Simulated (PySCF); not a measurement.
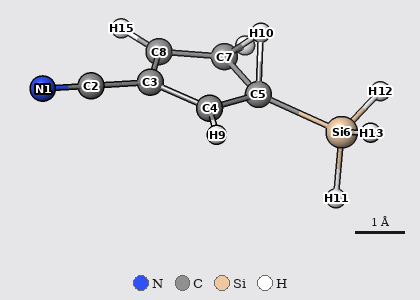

The starting structure (ball-and-stick view, seen at a tilt; atoms are numbered from 1 in the order of the input).

**Run report: C6H7NSi, saddle-point search**

The run: saddle-point search of C6H7NSi. Method and program: B3LYP-D3(BJ)/def2-SVP saddle search from the GFN2-xTB point and Hessian, gas phase (PySCF 2.14.0).

Input file:
```
{"job": {"xc": "B3LYP", "basis": "def2-SVP", "kind": "refine"}, "charge": 0, "multiplicity": 1}
N      1.339884    -3.206296    -2.304627
C      1.061964    -2.355005    -1.587057
C      0.723165    -1.308416    -0.713109
C     -0.259512    -0.347531    -0.950717
C     -0.306310     0.552130     0.125738
Si    -1.658357     1.801499     0.499918
C      0.752843     0.072026     1.081515
C      1.327200    -1.067920     0.529096
H     -0.887186    -0.303345    -1.821140
H      0.856164     1.061958     0.282403
H     -2.823655     1.099949     1.034067
H     -1.114719     2.730150     1.495868
H     -1.991362     2.514847    -0.732493
H      0.876481     0.421667     2.091319
H      2.103399    -1.665714     0.969220
```

The first line tells a small driver script what to run in PySCF; the rest is the geometry in Å.

Machine: 1 CPU thread, shared host.

Run as:
```bash
OMP_NUM_THREADS=1 python <driver script> task.json out
```

Log:
```
step      E/eV     max force
  0    -15693.98106   1.7651
  1    -15694.08353   0.5480
  2    -15694.09003   0.0564
  3    -15694.09054   0.0514
  4    -15694.09059   0.0651
  5    -15694.09089   0.0189
  6    -15694.09090   0.0241
  7    -15694.09090   0.0250
  8    -15694.09062   0.0431
  9    -15694.09093   0.0146
```

Trajectory as extended XYZ (Å, eV, eV/Å), 7 of the 10 frames kept, from step=0 to step=9:
```
15
Properties=species:S:1:pos:R:3:forces:R:3 step=0 energy=-15693.98106
N     1.3399   -3.2063   -2.3046    0.4150  -1.3240  -1.0910
C     1.0620   -2.3550   -1.5871   -0.1270   0.5460   0.3940
C     0.7232   -1.3084   -0.7131   -0.1350   0.0840   0.3950
C    -0.2595   -0.3475   -0.9507   -0.1170   0.1780  -0.1450
C    -0.3063    0.5521    0.1257   -0.4590   0.1040   0.4860
Si   -1.6584    1.8015    0.4999    0.6210  -0.3580  -0.0990
C     0.7528    0.0720    1.0815   -0.5490  -0.1980   0.1690
C     1.3272   -1.0679    0.5291    0.2020  -0.0930  -0.1000
H    -0.8872   -0.3033   -1.8211   -0.2540   0.0730  -0.5100
H     0.8562    1.0620    0.2824    0.4860   0.4660  -0.2680
H    -2.8237    1.0999    1.0341   -0.4700  -0.1810   0.1970
H    -1.1147    2.7302    1.4959    0.0860   0.3380   0.3380
H    -1.9914    2.5148   -0.7325   -0.2080   0.2550  -0.3960
H     0.8765    0.4217    2.0913    0.0650   0.3490   0.4170
H     2.1034   -1.6657    0.9692    0.4430  -0.2410   0.2130
15
Properties=species:S:1:pos:R:3:forces:R:3 step=2 energy=-15694.09003
N     1.3988   -3.2124   -2.3585   -0.0130   0.0160   0.0210
C     1.0921   -2.3704   -1.6199    0.0160  -0.0150  -0.0240
C     0.7136   -1.3339   -0.7104   -0.0010  -0.0050   0.0050
C    -0.2662   -0.3532   -0.9626    0.0080   0.0120  -0.0070
C    -0.3265    0.5333    0.1411   -0.0420  -0.0200   0.0030
Si   -1.6509    1.8113    0.5090    0.0260   0.0070   0.0170
C     0.7125    0.0392    1.1069   -0.0180  -0.0290   0.0240
C     1.3144   -1.1004    0.5462    0.0090   0.0080  -0.0100
H    -0.8545   -0.2700   -1.8752    0.0000  -0.0020   0.0120
H     0.8715    1.0444    0.2870    0.0360   0.0390  -0.0190
H    -2.8305    1.1642    1.1512    0.0140   0.0090  -0.0090
H    -1.0780    2.8216    1.4466   -0.0160  -0.0120  -0.0170
H    -2.0706    2.4713   -0.7579   -0.0070  -0.0090   0.0070
H     0.8495    0.4353    2.1128   -0.0040   0.0010  -0.0030
H     2.1249   -1.6802    0.9836   -0.0090  -0.0020   0.0000
15
Properties=species:S:1:pos:R:3:forces:R:3 step=3 energy=-15694.09054
N     1.3933   -3.2102   -2.3627    0.0140  -0.0190  -0.0240
C     1.0947   -2.3647   -1.6257   -0.0170   0.0220   0.0310
C     0.7178   -1.3293   -0.7139   -0.0050   0.0120   0.0110
C    -0.2583   -0.3445   -0.9659    0.0180  -0.0040   0.0280
C    -0.3234    0.5350    0.1434    0.0110  -0.0010  -0.0010
Si   -1.6487    1.8119    0.5085   -0.0210   0.0110  -0.0170
C     0.7083    0.0327    1.1128   -0.0030  -0.0180  -0.0480
C     1.3119   -1.1042    0.5477   -0.0220   0.0140  -0.0170
H    -0.8449   -0.2564   -1.8784   -0.0040   0.0030  -0.0110
H     0.8767    1.0450    0.2974   -0.0030   0.0010   0.0010
H    -2.8130    1.1654    1.1793    0.0150   0.0180  -0.0050
H    -1.0751    2.8473    1.4180   -0.0120  -0.0180  -0.0220
H    -2.0954    2.4390   -0.7685    0.0140  -0.0170   0.0430
H     0.8400    0.4230    2.1208    0.0030   0.0070   0.0240
H     2.1161   -1.6901    0.9871    0.0120  -0.0100   0.0090
15
Properties=species:S:1:pos:R:3:forces:R:3 step=4 energy=-15694.09059
N     1.3998   -3.1990   -2.3734   -0.0190   0.0440   0.0440
C     1.0962   -2.3592   -1.6306    0.0240  -0.0340  -0.0430
C     0.7183   -1.3269   -0.7159   -0.0050  -0.0050   0.0050
C    -0.2493   -0.3343   -0.9701   -0.0030  -0.0010  -0.0240
C    -0.3181    0.5392    0.1434   -0.0140  -0.0200   0.0070
Si   -1.6498    1.8097    0.5062   -0.0070   0.0410   0.0350
C     0.7029    0.0252    1.1172   -0.0080   0.0020   0.0170
C     1.3033   -1.1130    0.5515    0.0010   0.0040  -0.0090
H    -0.8260   -0.2348   -1.8889    0.0100  -0.0080   0.0250
H     0.8826    1.0426    0.3115    0.0070   0.0040  -0.0040
H    -2.7893    1.1760    1.2336    0.0400   0.0180  -0.0340
H    -1.0657    2.8820    1.3666   -0.0200  -0.0300  -0.0240
H    -2.1332    2.3921   -0.7769    0.0020  -0.0160   0.0230
H     0.8283    0.4074    2.1304   -0.0020  -0.0030  -0.0110
H     2.0999   -1.7070    0.9954   -0.0050   0.0030  -0.0050
15
Properties=species:S:1:pos:R:3:forces:R:3 step=6 energy=-15694.09090
N     1.4046   -3.1966   -2.3732    0.0000  -0.0030  -0.0020
C     1.0985   -2.3584   -1.6304    0.0030   0.0000  -0.0030
C     0.7174   -1.3287   -0.7146   -0.0060  -0.0020   0.0070
C    -0.2564   -0.3418   -0.9657    0.0010   0.0050  -0.0150
C    -0.3236    0.5337    0.1463   -0.0100  -0.0110   0.0030
Si   -1.6491    1.8116    0.5066    0.0090   0.0040   0.0220
C     0.7032    0.0254    1.1170   -0.0030  -0.0010   0.0010
C     1.3066   -1.1104    0.5501    0.0000   0.0040  -0.0050
H    -0.8379   -0.2473   -1.8816    0.0060  -0.0020   0.0110
H     0.8760    1.0409    0.3065    0.0030   0.0040   0.0000
H    -2.8002    1.1838    1.2153    0.0080  -0.0020  -0.0080
H    -1.0643    2.8698    1.3795   -0.0020   0.0020   0.0010
H    -2.1154    2.4070   -0.7743   -0.0090   0.0020  -0.0130
H     0.8320    0.4106    2.1281    0.0000   0.0020   0.0000
H     2.1085   -1.6995    0.9904   -0.0010  -0.0010   0.0010
15
Properties=species:S:1:pos:R:3:forces:R:3 step=8 energy=-15694.09062
N     1.4134   -3.1817   -2.3862   -0.0010   0.0030   0.0040
C     1.1037   -2.3497   -1.6379   -0.0020  -0.0040   0.0010
C     0.7175   -1.3272   -0.7156    0.0040   0.0020  -0.0060
C    -0.2533   -0.3372   -0.9652   -0.0020  -0.0050   0.0070
C    -0.3246    0.5312    0.1527    0.0030   0.0080  -0.0040
Si   -1.6466    1.8152    0.5065   -0.0140  -0.0080  -0.0400
C     0.6970    0.0152    1.1247    0.0000  -0.0050  -0.0020
C     1.3018   -1.1173    0.5530   -0.0060   0.0020   0.0000
H    -0.8312   -0.2363   -1.8824    0.0030   0.0010   0.0030
H     0.8737    1.0354    0.3189    0.0020   0.0050  -0.0030
H    -2.7825    1.2009    1.2499    0.0060   0.0020   0.0090
H    -1.0512    2.9016    1.3369   -0.0100  -0.0020  -0.0010
H    -2.1423    2.3653   -0.7867    0.0180   0.0000   0.0320
H     0.8235    0.3949    2.1383   -0.0010   0.0010  -0.0020
H     2.1010   -1.7102    0.9932   -0.0010  -0.0010   0.0010
15
Properties=species:S:1:pos:R:3:forces:R:3 step=9 energy=-15694.09093
N     1.4036   -3.1965   -2.3738    0.0010  -0.0030  -0.0030
C     1.0985   -2.3577   -1.6314   -0.0010   0.0020   0.0020
C     0.7177   -1.3277   -0.7154   -0.0020  -0.0010   0.0030
C    -0.2528   -0.3380   -0.9680    0.0010   0.0010  -0.0030
C    -0.3214    0.5359    0.1452   -0.0010  -0.0010   0.0010
Si   -1.6481    1.8120    0.5065    0.0040  -0.0010   0.0140
C     0.7019    0.0242    1.1177   -0.0010   0.0020  -0.0010
C     1.3042   -1.1122    0.5509    0.0010   0.0000  -0.0010
H    -0.8322   -0.2413   -1.8847    0.0000  -0.0010   0.0000
H     0.8790    1.0410    0.3094    0.0000  -0.0010   0.0010
H    -2.7898    1.1803    1.2262   -0.0020   0.0010  -0.0050
H    -1.0656    2.8793    1.3695    0.0040   0.0010   0.0030
H    -2.1264    2.3971   -0.7749   -0.0060   0.0010  -0.0110
H     0.8286    0.4077    2.1298    0.0000   0.0000   0.0000
H     2.1028   -1.7044    0.9930    0.0000   0.0000   0.0000
```

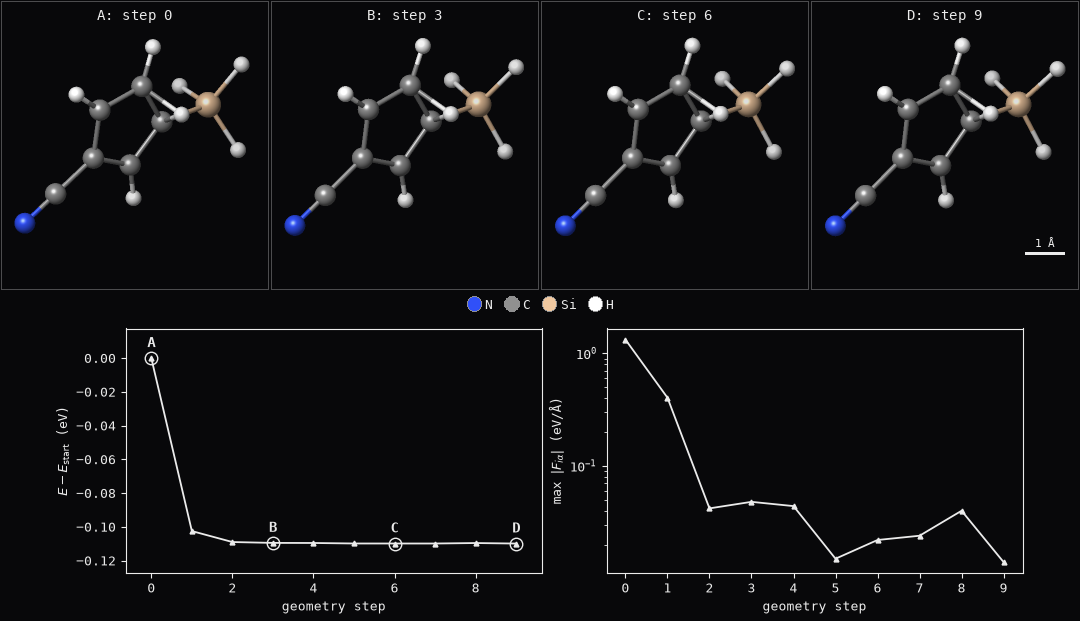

Frames of the saddle-point search (ball-and-stick view, seen at a tilt) above the curves, on which the letters mark them (steps are counted from 0).

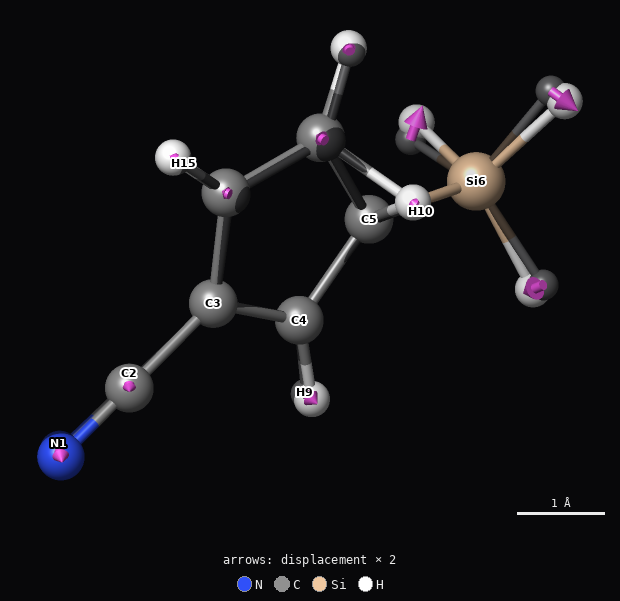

Start (faint) and end (solid) with the displacements as pink arrows, magnified 2 times (ball-and-stick view, seen at a tilt). The two geometries are laid on each other by the best rigid fit. Over 9 geometry steps the energy falls by 0.110 eV. Largest force component: 1.3 eV/Å at the start, 0.014 eV/Å at the end. The atom that moves furthest after the best rigid fit is H11 (0.21 Å). Largest moves by element: H 0.21 Å, N 0.09 Å, C 0.08 Å, Si 0.02 Å. Among the contacts that change: C5–H10 1.279 → 1.313 Å, Si6–H11 1.461 → 1.490 Å, C2–C3 1.405 → 1.430 Å, Si6–H12 1.466 → 1.491 Å. Among the angles that change: H10–C7–H14 109.0° → 106.5°, C5–H10–C7 72.2° → 69.8°, C8–C7–H10 110.7° → 108.7°. (Atoms are counted from 1 in the order of the input.)

Key numbers:

```json
{"quantity": "outcome", "value": "converged"}
{"quantity": "total energy", "value": "−576.747208 hartree"}
{"quantity": "wall time", "value": "2.6 min"}
{"quantity": "peak memory", "value": "0.62 GiB"}
```

Hardware used: one thread of Arm Neoverse V1. The machine was shared with other jobs.
